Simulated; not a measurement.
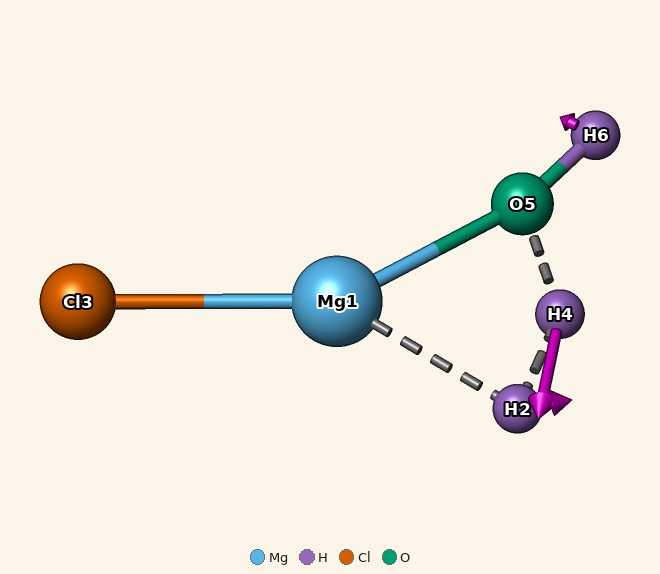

The arrows show one normal mode. Broken sticks mark bonds that form or break. Harmonic vibrations computed with RKS PBE0-D4/def2-TZVP at a stationary point of the same level. It is a saddle point of order 1.

At what wavenumber does it lie?

Answer. 1096i cm⁻¹; it is mode 1 of 12 counted from the lowest. It is the reaction coordinate: H2–H4 forms (1.07 Å), Mg1–H2 breaks (1.88 Å), H4–O5 breaks (1.20 Å), or the reverse.

Time and hardware: the PBE0-D4/def2-TZVP vibrational analysis behind this (6 atoms in its input) took 56 s on 2 threads of AMD EPYC 7R43. The host was shared with other jobs. The program was a development build.
